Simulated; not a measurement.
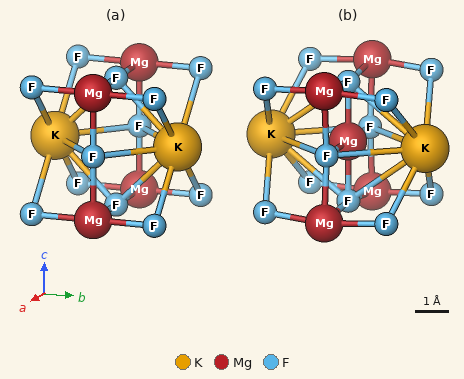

Left: perfect KMgF3. Right: the same region with one point defect, after relaxing the atoms in a supercell of 40 sites. Style: ball-and-stick. Shown: the atoms within 3.8 Å of one point, slightly off an axis.

Method: DFT, PBEsol, PAW, plane waves. Settings: plane-wave cutoff 420 eV; k-point mesh 1 × 1 × 1; mesh shifted by (0.25, 0.25, 0.25); no spin polarisation. Fermi-Dirac smearing of 0.01 eV. A uniform background neutralises the charged cell. The axes drawn are those of the host's conventional cell.

Q: Which defect is it?

A: An extra magnesium atom is put between the host's atoms (an interstitial).

The charge state of the cell is +2.

Q: How does the lattice respond?

A: The Mg atom starts at a place that has, in the undisturbed host, about 4 F at 1.99 to 2.00 Å, 2 K at 1.99 to 2.00 Å around it and ends with 4 F at 1.87 Å. Of the host's atoms, a potassium atom moves furthest from its site, by 0.52 Å.

Limits of the set-up: the periodic images lie only 8.0 Å apart, so the values are limited by the cell's size; the cell is charged, on a uniform background, and energies carry no finite-size correction.

Timing: the PBEsol relaxation behind this (41 atoms in its input) needed 9.3 s on 8 threads of Intel Xeon 6975P-C. Launch command: `dft run in.yaml --threads 8 --pin off --max-ram 13300MiB --runs-dir r --events-out ev --progress --plain`. The machine was shared, so the time is rough. The program was a development build.
